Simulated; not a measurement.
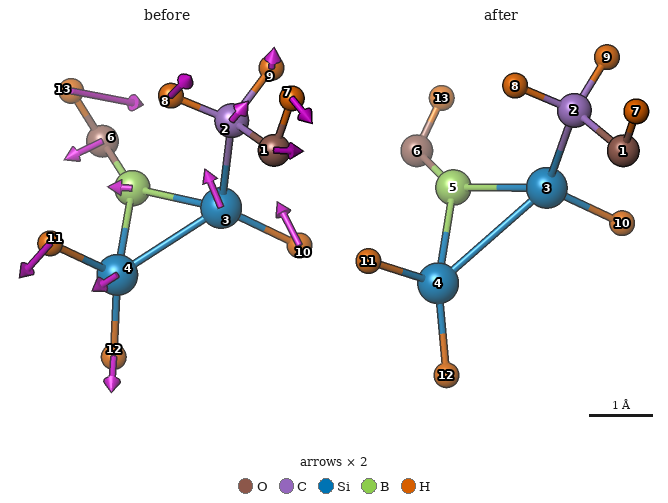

The structure of CH7BO2Si2 before (left) and after (right) a relaxation, at one scale. The purple arrows give the displacements, magnified 2 times.

A ball-and-stick model, seen from a free direction.

The run was meant to prepare an end point of a later path (torsion) calculation, from a guessed geometry; whether the relaxed structure still is that end point isn't judged here.

Computed with RKS PBE0-D4/def2-SVP.

Input file:
```yaml
crystal:
  periodic: [false, false, false]
  atoms:
    - { symbol: O, position_ang: [0.6021, -1.7761, 2.0388] }
    - { symbol: C, position_ang: [0.1651, -0.455, 1.607] }
    - { symbol: Si, position_ang: [0.77311, 0.84, 2.81685] }
    - { symbol: Si, position_ang: [2.51319, 1.71466, 2.431] }
    - { symbol: B, position_ang: [0.8099, 2.67581, 2.04489] }
    - { symbol: O, position_ang: [0.06644, 3.85653, 1.54994] }
    - { symbol: H, position_ang: [0.015, -2.3725, 1.5289] }
    - { symbol: H, position_ang: [0.50809, -0.18975, 0.62578] }
    - { symbol: H, position_ang: [-0.98808, -0.45731, 1.58074] }
    - { symbol: H, position_ang: [0.2696, 0.77384, 4.22896] }
    - { symbol: H, position_ang: [3.1641, 1.31466, 1.07536] }
    - { symbol: H, position_ang: [3.27325, 2.35303, 3.45977] }
    - { symbol: H, position_ang: [-0.07783, 3.69276, 0.55089] }
basis:
  gaussian: { orbitals: def2-SVP }
hamiltonian:
  xc: pbe0
  dispersion: d4
relax:
  f_tol: 0.015
  max_steps: 40
output:
  orbitals: {}
```

Launched with:
```bash
dft run input.yaml --threads 2 --pin off --max-ram 3072MiB --backend cpu --events-out ev --progress --plain --runs-dir out
```

### Describe what moved and what it gained.

The atom that moves furthest after the best rigid fit is H13 (0.78 Å). By element the largest moves are H 0.78 Å, O 0.37 Å, Si 0.35 Å, C 0.25 Å, B 0.21 Å. Near-neighbour distances that change, for instance: Si3–Si4 1.985 → 2.323 Å, B5–O6 1.480 → 1.337 Å, Si4–H12 1.430 → 1.494 Å, Si4–H11 1.556 → 1.499 Å. Among the angles between lasting bonds that change: B5–Si4–H12 112.2° → 131.3°, C2–Si3–B5 113.1° → 130.9°, C2–Si3–Si4 117.6° → 128.8°. Among other motions, torsion angles change about B5–O6 by about 80°. After 16 accepted moves (18 points after the start) the energy has fallen by 2.450 eV. Largest force component: 6.6 eV/Å at the start, 0.011 eV/Å at the end. The line search rejected the trial steps at points 7, 9 of the run, counted from 0. The forces were under the threshold at step 13 (counted from 0), but the run went on from there.

The PBE0-D4/def2-SVP relaxation behind this (13 atoms in its input) needed 93 s of wall time on 2 threads of AMD EPYC 7R43 (Zen 3), with a peak memory of 0.32 GiB. The host was shared, and the program was a development build.
